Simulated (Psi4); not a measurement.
# Single-point calculation of C$_{2}$H$_{4}$B

System: C$_{2}$H$_{4}$B, multiplicity 2.
Method: BP86/def2-SVP, UKS (Psi4 1.11).

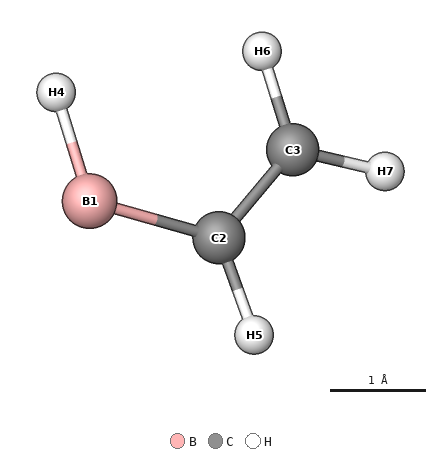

Fig. 1: The structure (ball-and-stick view, seen at a tilt; atoms are numbered from 1 in the order of the input). Bond lengths as drawn: B–C 1.53 Å, B–H 1.20 Å, C–C 1.34 Å and C–H 1.09 Å.

### Input file (c2h4b.inp)
```
memory 1600 mb

molecule {
  0 2
  B     -0.619200     0.876300    -0.693900
  C      0.322000     0.273500     0.357500
  C      0.459500    -1.054300     0.465500
  H     -1.226400     0.135900    -1.414800
  H      0.897400     0.899500     1.037300
  H     -0.092700    -1.722500    -0.189400
  H      1.114300    -1.523800     1.195500
  symmetry c1
}

set globals {
  basis def2-SVP
  reference uks
}

energy("bp86")
print_variables()
```

Launched with:
```bash
psi4 c2h4b.inp c2h4b.out -n 1
```

### What the program printed
```
Psi4 1.11 release

   => Loading Basis Set <=

    Name: DEF2-SVP
    Role: ORBITAL
    Keyword: BASIS

         ---------------------------------------------------------
                                   SCF
                              UKS Reference
                        1 Threads,   1525 MiB Core
         ---------------------------------------------------------

  ==> Geometry <==

    Molecular point group: c1
    Full point group: C1

    Geometry (in Angstrom), charge = 0, multiplicity = 2:

       Center              X                  Y                   Z               Mass
    ------------   -----------------  -----------------  -----------------  -----------------
         B           -0.702678667854     0.926256860360    -0.767417349181    11.009305360000
         C            0.238521332146     0.323456860360     0.283982650819    12.000000000000
         C            0.376021332146    -1.004343139640     0.391982650819    12.000000000000
         H           -1.309878667854     0.185856860360    -1.488317349181     1.007825032230
         H            0.813921332146     0.949456860360     0.963782650819     1.007825032230
         H           -0.176178667854    -1.672543139640    -0.262917349181     1.007825032230
         H            1.030821332146    -1.473843139640     1.121982650819     1.007825032230

  Running in c1 symmetry.

  Rotational constants: A =      1.64885  B =      0.38620  C =      0.31291 [cm^-1]
  Rotational constants: A =  49431.15070  B =  11578.00384  C =   9380.78989 [MHz]
  Nuclear repulsion =   52.961391259555676

  Charge       = 0
  Multiplicity = 2
  Electrons    = 21
  Nalpha       = 11
  Nbeta        = 10

  ==> Algorithm <==

  SCF Algorithm Type is DF.
  DIIS enabled.
  MOM disabled.
  Fractional occupation disabled.
  Guess Type is SAD.
  Energy threshold   = 1.00e-06
  Density threshold  = 1.00e-06
  Integral threshold = 1.00e-12

  ==> Primary Basis <==

  Basis Set: DEF2-SVP
    Blend: DEF2-SVP
    Number of shells: 30
    Number of basis functions: 62
    Number of Cartesian functions: 65
    Spherical Harmonics?: true
    Max angular momentum: 2

  ==> DFT Potential <==

   => LibXC <=

    Version 7.1.2

   => Composite Functional: BP86 <=

    BP86 GGA Exchange-Correlation Functional

    Deriv               =              1
    GGA                 =           TRUE
    Meta                =          FALSE

    Exchange Hybrid     =          FALSE
    MP2 Hybrid          =          FALSE

   => Exchange Functionals <=

    1.0000     XC_GGA_X_B88

   => Correlation Functionals <=

    1.0000     XC_GGA_C_P86

   => LibXC Density Thresholds  <==

    XC_GGA_C_P86:  1.00E-15
    XC_GGA_X_B88:  1.00E-15

   => Molecular Quadrature <=

    Radial Scheme          =       TREUTLER
    Pruning Scheme         =           NONE
    Nuclear Scheme         =       TREUTLER

    Blocking Scheme        =         OCTREE
    BS radius alpha        =              1
    Pruning alpha          =              1
    Radial Points          =             75
    Spherical Points       =            302
    Total Points           =         151659
    Total Blocks           =           1204
    Max Points             =            256
    Max Functions          =             62
    Weights Tolerance      =       1.00E-15

   => Loading Basis Set <=

    Name: (DEF2-SVP AUX)
    Role: JKFIT
    Keyword: DF_BASIS_SCF

  ==> Integral Setup <==

  DFHelper Memory: AOs need 0.010 GiB; user supplied 0.867 GiB.
  SCF_SUBTYPE=INCORE selected. In-core MEM_DF algorithm will be used.
  Using in-core AOs.

  ==> MemDFJK: Density-Fitted J/K Matrices <==

    J tasked:                   Yes
    K tasked:                    No
    wK tasked:                   No
    Memory [MiB]:               888
    Algorithm:                 Core
    Schwarz Cutoff:           1E-12
    Mask sparsity (%):       0.0520
    Fitting Condition:        1E-10

   => Auxiliary Basis Set <=

  Basis Set: (DEF2-SVP AUX)
    Blend: DEF2-UNIVERSAL-JKFIT
    Number of shells: 99
    Number of basis functions: 297
    Number of Cartesian functions: 347
    Spherical Harmonics?: true
    Max angular momentum: 4

  Cached 100.0% of DFT collocation blocks in 0.250 [GiB].

  Minimum eigenvalue in the overlap matrix is 3.2000476369E-03.
  Reciprocal condition number of the overlap matrix is 5.8875114607E-04.
    Using symmetric orthogonalization.

  ==> Pre-Iterations <==

  SCF Guess: Superposition of Atomic Densities via on-the-fly atomic UHF (no occupation information).

   -------------------------
    Irrep   Nso     Nmo
   -------------------------
     A         62      62
   -------------------------
    Total      62      62
   -------------------------

  ==> Iterations <==

                           Total Energy        Delta E     RMS |[F,P]|

   @DF-UKS iter SAD:  -102.71914066265516   -1.02719e+02   0.00000e+00
   @DF-UKS iter   1:  -102.69251545859331    2.66252e-02   1.46000e-02 ADIIS/DIIS
   @DF-UKS iter   2:   -99.37912933140635    3.31339e+00   3.31171e-02 ADIIS/DIIS
   @DF-UKS iter   3:  -103.11735123672332   -3.73822e+00   5.32426e-03 ADIIS/DIIS
   @DF-UKS iter   4:  -103.07638808939259    4.09631e-02   7.64578e-03 ADIIS/DIIS
   @DF-UKS iter   5:  -103.24247277030665   -1.66085e-01   2.08336e-03 ADIIS/DIIS
   @DF-UKS iter   6:  -103.25317185308739   -1.06991e-02   1.44010e-03 ADIIS/DIIS
   @DF-UKS iter   7:  -103.25849703328846   -5.32518e-03   1.88871e-04 ADIIS/DIIS
   @DF-UKS iter   8:  -103.25859224181943   -9.52085e-05   6.91694e-05 DIIS
   @DF-UKS iter   9:  -103.25860967926241   -1.74374e-05   1.17841e-05 DIIS
   @DF-UKS iter  10:  -103.25861077517497   -1.09591e-06   4.55664e-06 DIIS
   @DF-UKS iter  11:  -103.25861102817663   -2.53002e-07   1.34555e-06 DIIS
   @DF-UKS iter  12:  -103.25861104444880   -1.62722e-08   4.23079e-07 DIIS
  Energy and wave function converged.

  ==> Post-Iterations <==

   Electrons on quadrature grid:
      Nalpha   =   11.0000047927 ; deviation = 4.793e-06
      Nbeta    =   10.0000035643 ; deviation = 3.564e-06
      Ntotal   =   21.0000083570 ; deviation = 8.357e-06

   @Spin Contamination Metric:   2.518849952E-03
   @S^2 Expected:                7.500000000E-01
   @S^2 Observed:                7.525188500E-01
   @S   Expected:                5.000000000E-01
   @S   Observed:                5.000000000E-01

    Orbital Energies [Eh]
    ---------------------

    Alpha Occupied:

       1A     -9.948588     2A     -9.916839     3A     -6.551793
       4A     -0.707566     5A     -0.536283     6A     -0.457588
       7A     -0.399412     8A     -0.363396     9A     -0.298843
      10A     -0.281948    11A     -0.166232

    Alpha Virtual:

      12A     -0.123221    13A     -0.000934    14A      0.059723
      15A      0.077007    16A      0.109341    17A      0.143608
      18A      0.175641    19A      0.201105    20A      0.245291
      21A      0.288733    22A      0.330230    23A      0.360985
      24A      0.403476    25A      0.457186    26A      0.461301
      27A      0.484107    28A      0.543893    29A      0.593442
      30A      0.616643    31A      0.627111    32A      0.642654
      33A      0.682966    34A      0.757798    35A      0.904518
      36A      0.953307    37A      1.012182    38A      1.084726
      39A      1.123284    40A      1.192738    41A      1.345681
      42A      1.419859    43A      1.528777    44A      1.537287
      45A      1.587748    46A      1.638392    47A      1.691617
      48A      1.729086    49A      1.792546    50A      1.806873
      51A      1.884664    52A      1.965886    53A      2.049004
      54A      2.222468    55A      2.256085    56A      2.364742
      57A      2.365590    58A      2.458488    59A      2.662943
      60A      2.711487    61A      2.918683    62A      3.141059

    Beta Occupied:

       1A     -9.948361     2A     -9.916431     3A     -6.541280
       4A     -0.705914     5A     -0.533227     6A     -0.451662
       7A     -0.391914     8A     -0.357300     9A     -0.292516
      10A     -0.280720

    Beta Virtual:

      11A     -0.109366    12A     -0.073266    13A      0.011507
      14A      0.062336    15A      0.079057    16A      0.117785
      17A      0.154143    18A      0.184055    19A      0.224539
      20A      0.273550    21A      0.307290    22A      0.355487
      23A      0.373393    24A      0.409217    25A      0.457615
      26A      0.469046    27A      0.500839    28A      0.544707
      29A      0.597223    30A      0.621222    31A      0.628458
      32A      0.651414    33A      0.698590    34A      0.760690
      35A      0.927004    36A      1.006385    37A      1.018151
      38A      1.126441    39A      1.137950    40A      1.196400
      41A      1.365201    42A      1.450771    43A      1.532597
      44A      1.543819    45A      1.593617    46A      1.643834
      47A      1.700131    48A      1.731286    49A      1.806437
      50A      1.813558    51A      1.900038    52A      1.968259
      53A      2.054892    54A      2.225542    55A      2.258155
      56A      2.365454    57A      2.370786    58A      2.472171
      59A      2.665283    60A      2.716246    61A      2.922274
      62A      3.144691

    Final Occupation by Irrep:
              A
    DOCC [    10 ]
    SOCC [     1 ]
    NA   [    11 ]
    NB   [    10 ]

  @DF-UKS Final Energy:  -103.25861104444880

   => Energetics <=

    Nuclear Repulsion Energy =             52.9613912595556755
    One-Electron Energy =                -241.6895044844875997
    Two-Electron Energy =                 101.7487511995899325
    DFT Exchange-Correlation Energy =     -16.2792490191068104
    Empirical Dispersion Energy =           0.0000000000000000
    VV10 Nonlocal Energy =                  0.0000000000000000
    Total Energy =                       -103.2586110444487986

  UHF NO Occupations:
  HONO-2 :    9  A 1.9996629
  HONO-1 :   10  A 1.9993081
  HONO-0 :   11  A 1.0000000
  LUNO+0 :   12  A 0.0006919
  LUNO+1 :   13  A 0.0003371
  LUNO+2 :   14  A 0.0002097
  LUNO+3 :   15  A 0.0000174

Computation Completed

Properties will be evaluated at   0.000000,   0.000000,   0.000000 [a0]

Properties computed using the SCF density matrix

 Multipole Moments:

 ------------------------------------------------------------------------------------
     Multipole            Electronic (a.u.)      Nuclear  (a.u.)        Total (a.u.)
 ------------------------------------------------------------------------------------

 L = 1.  Multiply by 2.5417464519 to convert [e a0] to [Debye]
 Dipole X            :         -0.6739505            1.0063698            0.3324193
 Dipole Y            :          2.1927122           -2.7686490           -0.5759368
 Dipole Z            :         -0.6877118            1.0454639            0.3577521
 Magnitude           :                                                    0.7551108

 ------------------------------------------------------------------------------------

	total time  =          5 seconds =       0.08 minutes

  Variable Map:
  ----------------------------------------------------------------------------
  "CURRENT ENERGY"              =>    -103.258611044449
  "CURRENT REFERENCE ENERGY"    =>    -103.258611044449
  "DD SOLVATION ENERGY"         =>       0.000000000000
  "DFT FUNCTIONAL TOTAL ENERGY" =>    -103.258611044449
  "DFT TOTAL ENERGY"            =>    -103.258611044449
  "DFT VV10 ENERGY"             =>       0.000000000000
  "DFT XC ENERGY"               =>     -16.279249019107
  "GRID ELECTRONS ALPHA"        =>      11.000004792675
  "GRID ELECTRONS BETA"         =>      10.000003564345
  "GRID ELECTRONS TOTAL"        =>      21.000008357020
  "NUCLEAR REPULSION ENERGY"    =>      52.961391259556
  "ONE-ELECTRON ENERGY"         =>    -241.689504484488
  "PCM POLARIZATION ENERGY"     =>       0.000000000000
  "PE ENERGY"                   =>       0.000000000000
  "SCF ITERATION ENERGY"        =>    -103.258611044449
  "SCF ITERATIONS"              =>      12.000000000000
  "SCF TOTAL ENERGY"            =>    -103.258611044449
  "TWO-ELECTRON ENERGY"         =>     101.748751199590
  "XC GRID RADIAL POINTS"       =>      75.000000000000
  "XC GRID SPHERICAL POINTS"    =>     302.000000000000
  "XC GRID TOTAL POINTS"        =>  151659.000000000000

  Array Variable Map:
  ----------------------------------------------------------------------------
  "CURRENT DIPOLE"              =>       0.332419297317 ... 0.357752138700 1 by 3
  "SCF DIPOLE"                  =>       0.332419297317 ... 0.357752138700 1 by 3
  "SCF TOTAL ENERGIES"          =>    -102.719140662655 ... -103.258611044449 1 by 13

    Psi4 run time: 0:00:05.57
```

### Results in brief

| quantity | value |
| --- | --- |
| outcome | converged |
| total energy | −103.258611 hartree |
| basis functions | 62 |
| ⟨S²⟩ | 0.753 |
| dipole moment | 1.92 D |
| hardware | 1 thread of Intel Xeon (Granite Rapids), 64 GiB of memory available, shared host |
| wall time | 6.9 s |
| peak memory | 0.47 GiB |
